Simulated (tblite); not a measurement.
**BSiNH4ClF (SMILES NB(F)[SiH2]Cl) at GFN1-xTB**

What is the vertical singlet–triplet gap of BSiNH4ClF at GFN1-xTB? The job is set up through an ASE script.

The calculation is run with tblite 0.8.0.

5 further runs of the same task are left out: 5 set aside as unsound or not needed.

## (1) The molecule

BSiNH4ClF has 9 atoms, charge 0, and is taken as a singlet. As SMILES, `NB(F)[SiH2]Cl`. The shape comes from a force field and isn't a relaxed structure. This is one conformer, not always the lowest.

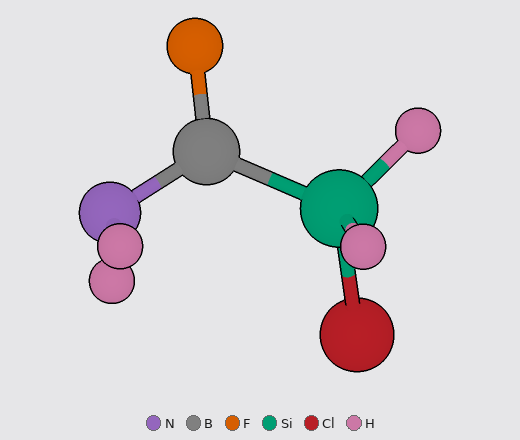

Viewed from a chosen angle; nitrogen purple, boron grey, fluorine orange, silicon teal, chlorine red, hydrogen pink.

## (2) A single-point energy at GFN1-xTB

The input, calc.py:

```python
import json
import numpy as np
from ase.io.zmatrix import parse_zmatrix
from tblite.ase import TBLite
from ase.units import kcal, mol as mol_
from ase.units import Debye

system = parse_zmatrix("""
N
B 1 1.513423
F 2 1.432034 1 118.39644
Si 2 1.870979 3 119.56847 1 -178.53398
Cl 4 2.134783 2 110.35711 3 -117.91494
H 1 1.060682 2 108.19898 3 -128.04278
H 1 1.089299 6 101.60645 2 111.12512
H 4 1.477992 2 110.11105 3 -0.3202
H 4 1.514114 8 107.93401 2 -123.82736
""")
start = system.get_positions()

system.calc = TBLite(method="GFN1-xTB", charge=0, multiplicity=1, spin_polarization=1.0)
print(f"Energy: {system.get_potential_energy() / (kcal / mol_):.6f} kcal/mol")
print(f"Dipole: {np.linalg.norm(system.get_dipole_moment()) / Debye:.4f} D")
for a, q in zip(system, system.get_charges()):
    print(f"{a.symbol}{a.index + 1} {q:+.4f}")
json.dump(dict(energy=system.get_potential_energy(), forces=system.get_forces().tolist(), dipole=system.get_dipole_moment().tolist(), charges=system.get_charges().tolist(),
               symbols=system.get_chemical_symbols(), start=start.tolist(), final=system.positions.tolist()), open("results.json", "w"))
```

The run is started by

```
python calc.py
```

The log of the run:

```text
------------------------------------------------------------
  cycle        total energy    energy error   density error
------------------------------------------------------------
      1     -18.00327601305  -1.8084201E+01   3.6652031E-01
      2     -18.11706601585  -1.1379000E-01   1.8756956E-01
      3     -18.11952592696  -2.4599111E-03   6.7624275E-02
      4     -18.12006753438  -5.4160742E-04   1.5525820E-02
      5     -18.12100936899  -9.4183462E-04   2.9973862E-03
      6     -18.12101610800  -6.7390086E-06   4.5347518E-04
      7     -18.12101621842  -1.1041359E-07   1.4408368E-04
      8     -18.12101629115  -7.2738409E-08   1.2881639E-05
------------------------------------------------------------

 total:                                   0.005 sec
Energy: -11371.109399 kcal/mol
Dipole: 2.7556 D
N1 -0.5279
B2 +0.4618
F3 -0.3136
Si4 +0.2560
Cl5 -0.1256
H6 +0.1957
H7 +0.1927
H8 -0.0643
H9 -0.0747
```

Run time: 0.5 s. Hardware: 1 thread of Arm Neoverse V2, shared host.

## (3) The triplet at the same level

The input, xtb_job.py:

```python
import json
import numpy as np
from ase.io.zmatrix import parse_zmatrix
from tblite.ase import TBLite
from ase.units import kJ, mol as mol_
from ase.units import Debye

system = parse_zmatrix("""
N
B 1 1.513423
F 2 1.432034 1 118.39644
Si 2 1.870979 3 119.56847 1 -178.53398
Cl 4 2.134783 2 110.35711 3 -117.91494
H 1 1.060682 2 108.19898 3 -128.04278
H 1 1.089299 6 101.60645 2 111.12512
H 4 1.477992 2 110.11105 3 -0.3202
H 4 1.514114 8 107.93401 2 -123.82736
""")
start = system.get_positions()

system.calc = TBLite(method="GFN1-xTB", multiplicity=3, spin_polarization=1.0)
print(f"Energy: {system.get_potential_energy() / (kJ / mol_):.6f} kJ/mol")
print(f"Dipole: {np.linalg.norm(system.get_dipole_moment()) / Debye:.4f} D")
for a, q in zip(system, system.get_charges()):
    print(f"{a.symbol}{a.index + 1} {q:+.4f}")
json.dump(dict(energy=system.get_potential_energy(), forces=system.get_forces().tolist(), dipole=system.get_dipole_moment().tolist(), charges=system.get_charges().tolist(),
               symbols=system.get_chemical_symbols(), start=start.tolist(), final=system.positions.tolist()), open("results.json", "w"))
```

The run is started by

```
python xtb_job.py
```

The log of the run:

```text
------------------------------------------------------------
  cycle        total energy    energy error   density error
------------------------------------------------------------
      1     -17.94286447811  -1.8023789E+01   4.0438487E-01
      2     -18.01726511006  -7.4400632E-02   2.1322143E-01
      3     -18.01680409880   4.6101127E-04   9.0673684E-02
      4     -18.02249560996  -5.6915112E-03   1.9465450E-02
      5     -18.02326622891  -7.7061895E-04   5.1430015E-03
      6     -18.02327582422  -9.5953079E-06   2.4287538E-03
      7     -18.02329046153  -1.4637312E-05   8.8474982E-04
      8     -18.02329040334   5.8197831E-08   4.2636781E-04
      9     -18.02329070088  -2.9754748E-07   1.5231058E-04
     10     -18.02329076455  -6.3669923E-08   3.8772354E-05
     11     -18.02329076563  -1.0768808E-09   1.7610105E-05
------------------------------------------------------------

 total:                                   0.007 sec
Energy: -47320.143394 kJ/mol
Dipole: 3.5497 D
N1 -0.3911
B2 +0.3231
F3 -0.3224
Si4 +0.2573
Cl5 -0.1563
H6 +0.1991
H7 +0.1961
H8 -0.0380
H9 -0.0677
```

Run time: 0.48 s. Hardware: 1 thread of Arm Neoverse V2, shared host.

## (4) Results

Level: GFN1-xTB.

| quantity | value |
| --- | --- |
| singlet: total energy | -18.12102 Eh |
| singlet: dipole moment | 2.76 D |
| singlet: largest force on an atom | 3.553 eV/Å |
| triplet: total energy | -18.02329 Eh |
| triplet: dipole moment | 3.55 D |
| triplet: largest force on an atom | 3.447 eV/Å |
| vertical energy of the triplet above the singlet | 2.659 eV |

**Reading.** At this shape the triplet lies 2.66 eV (61 kcal/mol) above the singlet. The largest force (singlet) is 3.55 eV/Å: the shape isn't a stationary point for this species at this level. Mulliken charges (triplet) run from -0.39 on N1 to +0.32 on B2.
